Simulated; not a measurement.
**Al2F4H2O2 (SMILES [F][Al-]1([F])[OH+][Al-]([F])([F])[OH+]1): density, localisation and related maps**

```xyz
10

Al    0.7417   -1.0905    0.4568
Al   -0.7419    1.0904   -0.4566
F     2.2934   -1.3490   -0.0634
F     0.1008   -2.1707    1.5374
F    -2.2937    1.3493    0.0632
F    -0.1006    2.1703   -1.5373
O     0.3991    0.6522    0.9091
O    -0.3995   -0.6524   -0.9088
H     0.6524    1.1513    1.6892
H    -0.6515   -1.1509   -1.6897
```

Geometry: PBE0-D4/def2-SVP.

Level of theory: isolated molecule in a Gaussian basis; Kohn-Sham density functional theory, functional PBE0.

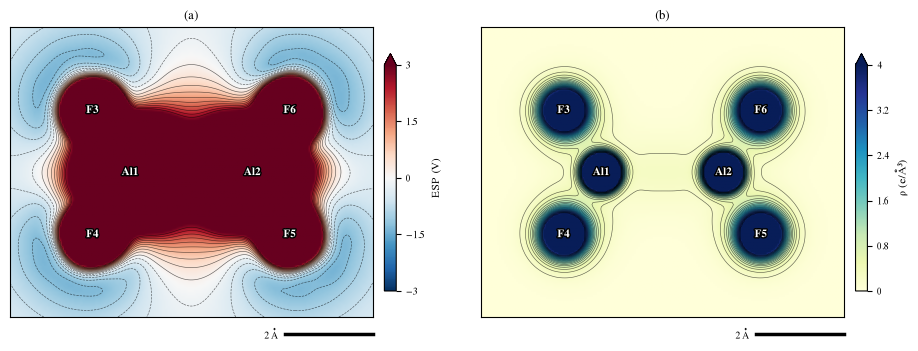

Figure 1. (a) molecular electrostatic potential; (b) total electron density on the plane of atoms F3, Al1 and F4.

**What do the fields say about this system?**

- The plane passes through Al and F nuclei.
- Al–F (1.66 Å): ρ at the midpoint is about 0.81 e/Å³.
- In this plane, outside the dense part of the molecule, the potential is most negative (−1.4 V) near F3, F4, F5 and F6.

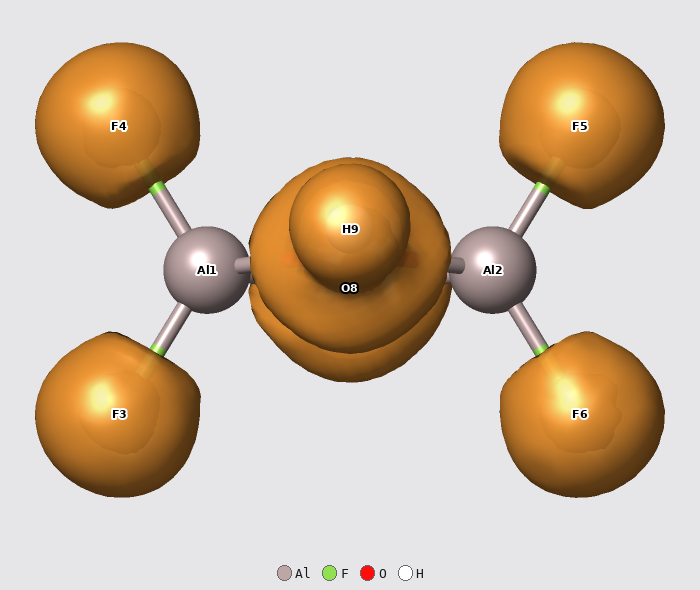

Figure 2. Isosurface of the electron localisation function at 0.75 (orange), seen from one side. Only the valence region is drawn (cores and ρ < 0.01 e/Å³ removed).

**Describe the localisation domains.**

At this value the surface marks out four regions wrapped around F (the valence shell of each) and two joined regions spread over several atoms (H, O), in which their bonds and any lone pairs are merged. Profiles from the grid: Al–F (1.66 Å): the ELF peaks at about 0.85 in the valence shell of F, 0.6 Å from its nucleus, and is about 0.25 at the midpoint. Al–O (1.83 Å): the ELF peaks at about 0.90 in the valence shell of O, 0.6 Å from its nucleus, and is about 0.45 at the midpoint.

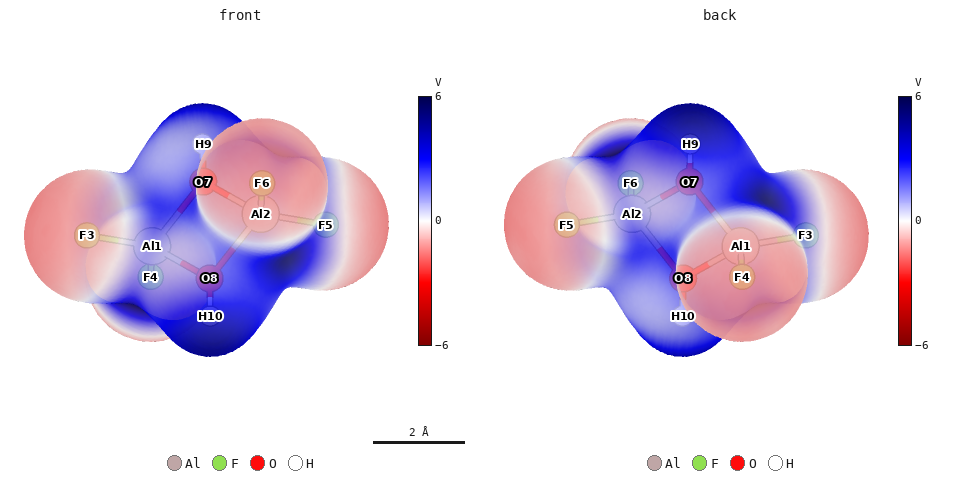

Figure 3. The electrostatic potential painted on the density surface at 0.004 e/bohr³, seen from the front and from behind; red is negative and blue positive.

**Describe the electrostatic potential map.**

The most negative region (about −1.3 V) lies over F3, F4, F5 and F6, the most positive (about +5.4 V) over Al1 and Al2.

Time and hardware: the run behind this (10 atoms in its input) took 10 s of wall time on 2 threads of Intel Xeon Platinum 8259CL (Skylake/Cascade Lake). The command was `dft run input.yaml --threads 2 --pin off --max-ram 6090MiB --events-out events.jsonl --progress --plain --runs-dir runs`. The host was shared, so the time is rough. The program was a development build.
